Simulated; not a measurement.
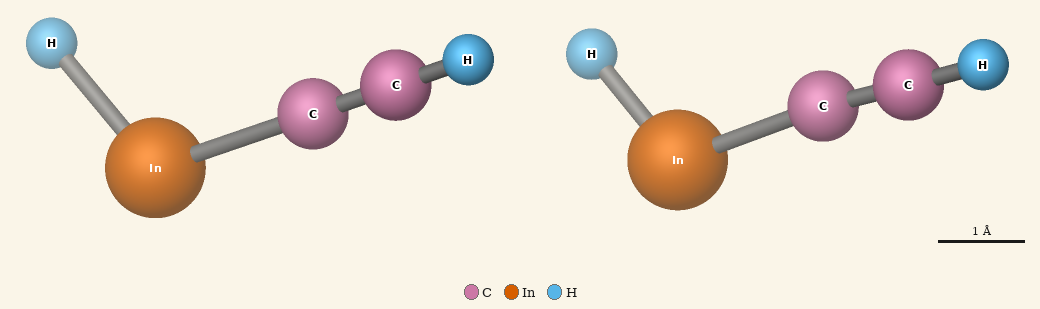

Two geometries of C$_{2}$H$_{2}$In (multiplicity 2), drawn at one scale. One is the start of a relaxation, the other its converged end. A ball-and-stick model, seen at a tilt.

Method: UKS PBE0-D4/def2-SVP. (collinear spin; force threshold 0.02 eV/Å; at most 40 steps)

Question: Which of the two is the end point?

Answer: The right one is the relaxed one. The run prepares the start of a later molecular dynamics calculation, from a guessed geometry. The largest move after the best rigid fit is that of an H atom, 0.31 Å. Largest moves by element: H 0.31 Å, C 0.17 Å, In 0.10 Å. Among the contacts that change: H–In 2.101 → 1.763 Å, C–In 2.299 → 2.133 Å, C–H 1.058 → 1.076 Å, C–C 1.206 → 1.223 Å. Bond angles that change, for instance: C–C–In 179.7° → 174.4°. The energy falls by 0.472 eV in 5 geometry steps. Largest force component: 3 eV/Å at the start, 0.0064 eV/Å at the end.

Cost: the PBE0-D4/def2-SVP relaxation behind this (5 atoms in its input) needed 27 s of wall time on one thread of Arm Neoverse V1, with a peak memory of 0.16 GiB. The host was shared, so the time is rough. The program was a development build.
